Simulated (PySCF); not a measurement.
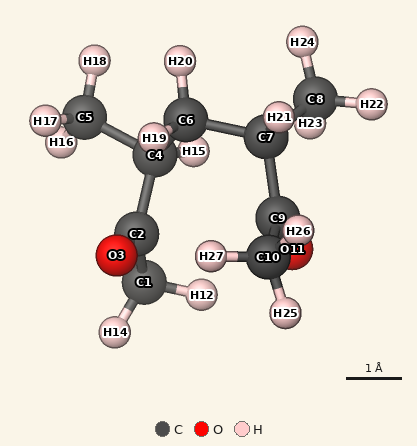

Figure 1. The structure as given in the input (ball-and-stick view, seen at a tilt; atoms are numbered from 1 in the order of the input). Bond lengths as drawn: C–C 1.50 to 1.54 Å, C–H 1.09 Å and C–O 1.21 Å.

## Run report: C₉H₁₆O₂, NMR shielding calculation

C₉H₁₆O₂, computed with GIAO PBE0/pcSseg-1 NMR shielding, non-relativistic, gas phase (PySCF 2.14.0).

The geometry comes from this level: GFN2-xTB. Figures and captions count atoms from 1; the log counts them from 0 in places.

The input
```
{"job": {"xc": "PBE0", "basis": "pcSseg-1", "kind": "nmr", "pop": true}, "charge": 0, "multiplicity": 1}
C      1.983717     1.457723    -1.140787
C      1.203957     1.096461     0.089656
O      0.724969     1.920732     0.829965
C      1.076644    -0.398257     0.357023
C      2.260682    -0.792190     1.248804
C     -0.243784    -0.717249     1.063016
C     -1.467074    -0.767725     0.126170
C     -1.433931    -1.992147    -0.788106
C     -1.524699     0.509026    -0.702210
C     -2.288723     1.645529    -0.085937
O     -0.964881     0.603301    -1.768006
H      1.313339     1.331114    -1.990870
H      2.836391     0.798309    -1.277286
H      2.304987     2.495013    -1.099583
H      1.147132    -0.938464    -0.588822
H      3.206805    -0.548643     0.770895
H      2.206381    -0.259388     2.195779
H      2.241834    -1.861149     1.448832
H     -0.407779     0.045367     1.827976
H     -0.163328    -1.684827     1.563077
H     -2.357363    -0.820783     0.760136
H     -2.382694    -2.092173    -1.310688
H     -0.652373    -1.890029    -1.535809
H     -1.258436    -2.896836    -0.210941
H     -2.404326     2.453476    -0.803543
H     -3.261675     1.316296     0.269330
H     -1.715669     2.013937     0.764093
```

The first line tells a small driver script what to run in PySCF; the rest is the geometry in Å.

Hardware: 1 CPU thread, shared host.

Command:
```bash
OMP_NUM_THREADS=1 python <driver script> task.json out
```

Log
```
coarse grid: 21872 points
cycle   1  E = -502.0746328232  dE =  1.421e+00  |g| = 1.085e+00  |ddm| = 4.486e+00
cycle   2  E = -501.4932416777  dE =  5.814e-01  |g| = 2.069e+00  |ddm| = 2.916e+00
cycle   3  E = -502.2993750086  dE = -8.061e-01  |g| = 2.326e-01  |ddm| = 2.223e+00
cycle   4  E = -502.3117130837  dE = -1.234e-02  |g| = 6.393e-02  |ddm| = 2.401e-01
cycle   5  E = -502.3126369490  dE = -9.239e-04  |g| = 1.280e-02  |ddm| = 6.495e-02
cycle   6  E = -502.3126694297  dE = -3.248e-05  |g| = 4.723e-03  |ddm| = 1.491e-02
cycle   7  E = -502.3126744709  dE = -5.041e-06  |g| = 9.493e-04  |ddm| = 5.312e-03
final grid: 209240 points
cycle   8  E = -502.4032150205  dE = -8.534e-05  |g| = 1.640e-02  |ddm| = 5.721e-02
cycle   9  E = -502.4030981126  dE =  1.169e-04  |g| = 2.976e-02  |ddm| = 3.463e-02
cycle  10  E = -502.4032694696  dE = -1.714e-04  |g| = 3.281e-03  |ddm| = 2.386e-02
cycle  11  E = -502.4032716698  dE = -2.200e-06  |g| = 2.634e-04  |ddm| = 2.570e-03
cycle  12  E = -502.4032716837  dE = -1.392e-08  |g| = 1.290e-04  |ddm| = 4.701e-04
cycle  13  E = -502.4032716873  dE = -3.619e-09  |g| = 4.529e-05  |ddm| = 1.687e-04
cycle  14  E = -502.4032716877  dE = -3.497e-10  |g| = 2.118e-05  |ddm| = 4.901e-05
```

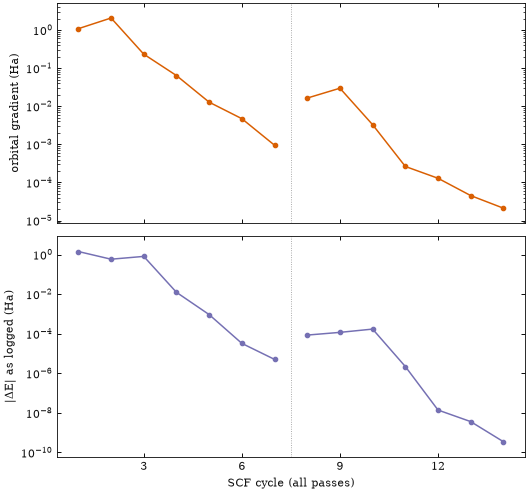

Figure 2. Convergence of the self-consistent field: orbital gradient and size of the energy change against the SCF cycle. The dotted line marks the change from a coarse to the final integration grid. The first 7 cycles use a coarse grid, the final grid takes over at cycle 8, and the field converges after 14 cycles in all.

```
converged SCF energy = -502.4032716877

GIAO shielding tensors (ppm)
atom      isotropic    diamagn.    paramagn.     s11        s22        s33       span
  0 C      154.976     253.668     -98.692    132.306    141.012    191.610     59.304
  1 C      -32.893     253.698    -286.591   -115.003    -87.264    103.588    218.592
  2 O     -291.187     405.417    -696.604   -844.402   -402.107    372.948   1217.350
  3 C      143.457     253.278    -109.821    124.567    138.293    167.510     42.943
  4 C      165.469     247.233     -81.764    151.609    157.257    187.542     35.933
  5 C      146.539     250.242    -103.703    128.216    142.752    168.648     40.432
  6 C      139.485     252.608    -113.123    120.521    137.780    160.155     39.633
  7 C      169.965     247.785     -77.820    151.922    171.048    186.925     35.003
  8 C      -35.438     253.345    -288.783   -113.289    -97.681    104.655    217.944
  9 C      152.441     252.949    -100.508    127.458    137.212    192.652     65.194
 10 O     -321.890     405.501    -727.391   -916.128   -416.644    367.100   1283.228
 11 H       29.031      31.866      -2.835     25.043     29.442     32.608      7.565
 12 H       29.427      31.239      -1.812     25.809     29.918     32.553      6.743
 13 H       29.971      29.405       0.566     26.361     27.644     35.909      9.548
 14 H       29.066      36.846      -7.780     24.750     30.839     31.610      6.860
 15 H       30.502      30.156       0.346     25.494     29.085     36.926     11.432
 16 H       30.944      30.756       0.188     26.640     29.499     36.692     10.051
 17 H       30.798      30.524       0.273     26.543     28.552     37.299     10.756
 18 H       28.829      34.858      -6.030     25.810     28.080     32.597      6.787
 19 H       30.763      35.127      -4.364     26.149     30.782     35.358      9.209
 20 H       29.025      35.283      -6.258     24.242     28.802     34.030      9.787
 21 H       30.895      29.853       1.042     26.252     28.071     38.363     12.111
 22 H       29.868      32.029      -2.161     25.725     29.719     34.160      8.434
 23 H       31.324      31.173       0.151     27.057     29.347     37.567     10.510
 24 H       29.903      29.775       0.128     26.351     28.029     35.329      8.978
 25 H       29.690      30.312      -0.622     25.939     29.272     33.859      7.920
 26 H       28.705      32.297      -3.592     25.183     29.719     31.214      6.031
```

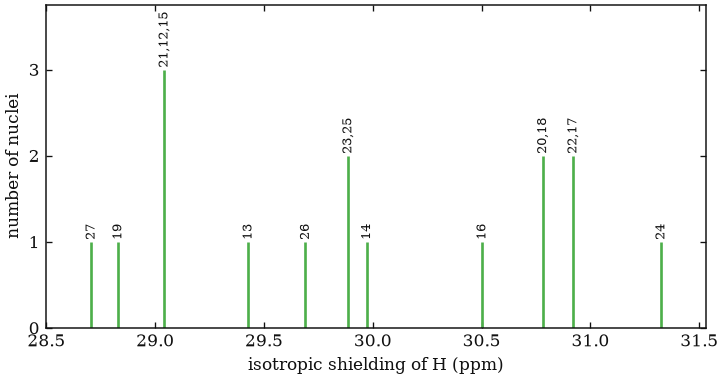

Figure 3. Isotropic shieldings of the hydrogen nuclei in this fixed geometry, labelled by atom number; shielding grows to the right, so chemical shift grows to the left. The least shielded is H27 (28.7 ppm), the most shielded H24 (31.3 ppm).

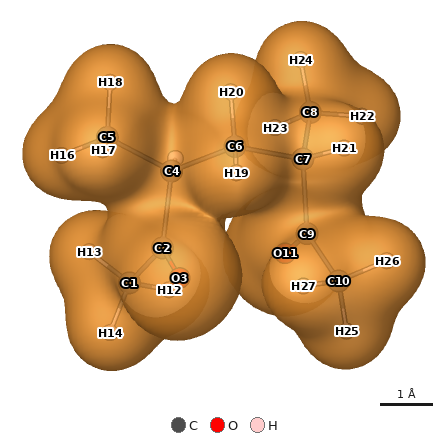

Figure 4. Isosurface of the total electron density at 0.1 e/Å³ (orange), seen at a tilt. At this value the surface is in one piece. On the grid the lowest density along these lines, outside the cores, is 2.8 e/Å³ (C–O, 1.21 Å), 1.8 e/Å³ (C–C, 1.50 Å), 1.9 e/Å³ (C–H, 1.09 Å) and 1.6 e/Å³ (C–C, 1.54 Å).

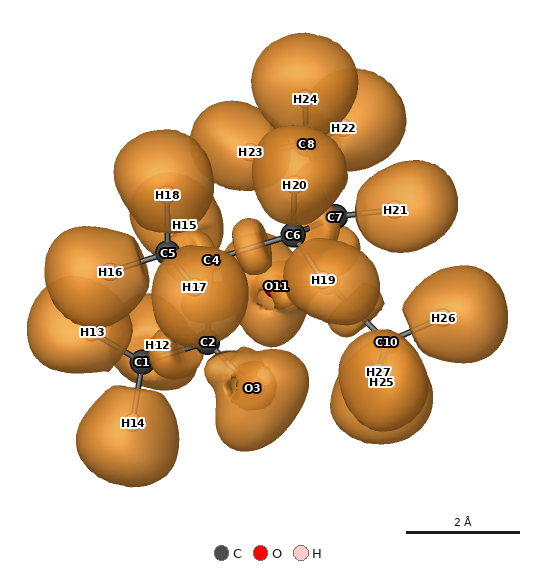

Figure 5. Isosurface of the electron localisation function at 0.75 (orange), seen at a tilt. Only the valence region is drawn (cores and ρ < 0.01 e/Å³ removed). Values along the shortest contacts: C–O (1.21 Å): the ELF peaks at about 0.85 between the atoms; a multiple bond by its length, whose ELF region spreads away from the axis. C–C (1.50 Å): the ELF peaks at about 0.95 between the atoms, which marks a covalent bond.

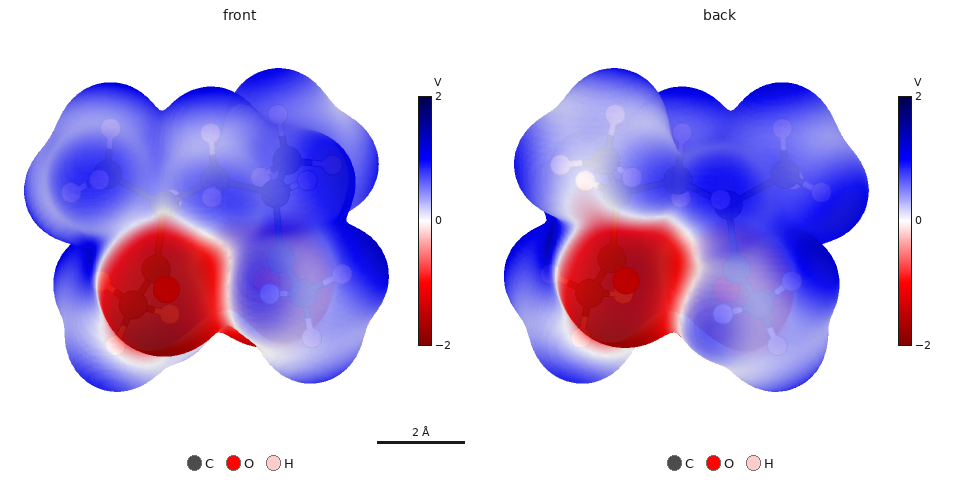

Figure 6. The molecular electrostatic potential painted on the density surface at 0.004 e/bohr³, seen face on and from behind; the colour scale runs from red (negative) to blue (positive). Its dipole moment is 2.28 D.

Key numbers

| quantity | value |
| --- | --- |
| outcome | converged |
| total energy | −502.403272 hartree |
| HOMO | −7.11 eV |
| LUMO | −0.54 eV |
| dipole moment | 2.28 D |
| isotropic shielding, C | −35.4 to 170.0 ppm |
| isotropic shielding, O | −321.9 to −291.2 ppm |
| isotropic shielding, H | 28.7 to 31.3 ppm |
| wall time | 77 s |
| peak memory | 1.4 GiB |

Hardware: one thread of Arm Neoverse V2. The machine was shared with other jobs.
